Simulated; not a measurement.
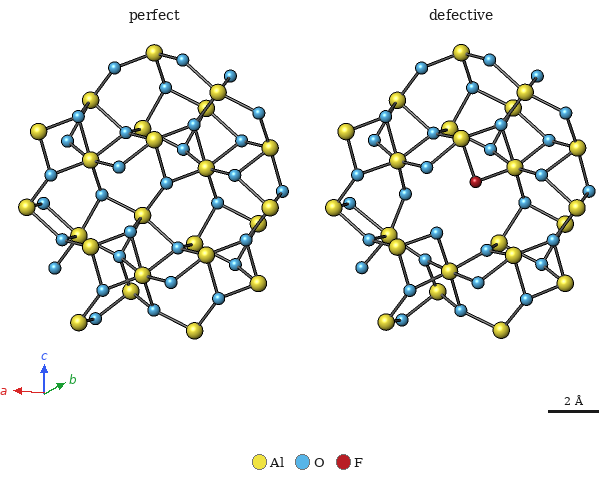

Left: perfect Al2O3. Right: the same region with a pair of point defects, after relaxing the atoms in a supercell of 120 sites. Style: ball-and-stick. Shown: the atoms within 6.0 Å of one point, in a slice 4.2 Å thick across the line of sight, from a free direction.

All numbers below come from DFT, PBEsol, PAW, plane waves. Settings: plane-wave cutoff 420 eV; k-point mesh 1 × 1 × 1; mesh shifted by (0.25, 0.25, 0.25); collinear spin. Fermi-Dirac smearing of 0.01 eV. A uniform background neutralises the charged cell. The axes drawn are those of the host's conventional cell.

Q: What kind of defect was made?

A: An oxygen atom is replaced by fluorine and an aluminium atom is taken out (a vacancy), the two sites 1.9 Å apart.

The charge state of the cell is −1.

Q: What does the relaxation do around it?

A: In the host the O atom has 4 Al at 1.86 to 1.97 Å; the F atom ends with 3 Al at 1.86 to 2.04 Å. Around the empty Al site the host had 6 O at 1.86 to 1.97 Å; after relaxation the nearest atoms are 1 F at 1.95 Å, 5 O at 2.01 to 2.12 Å. Of the host's atoms, an aluminium atom moves furthest from its site, by 0.18 Å. The F atom itself moves 0.10 Å from where it was put. The cell's net moment is 1.00 μB.

Limits of the set-up: the cell is charged, on a uniform background, and energies carry no finite-size correction.

The PBEsol relaxation behind this (119 atoms in its input) took 11 s on one NVIDIA GB200 GPU, with 8 threads of Arm Neoverse V2. The command was `dft run in.yaml --threads 8 --pin off --max-ram 118750MiB --runs-dir r --events-out ev --progress --plain --backend cuda --devices 0, --max-vram 170GiB`. The machine was shared with other jobs. The program was a development build.
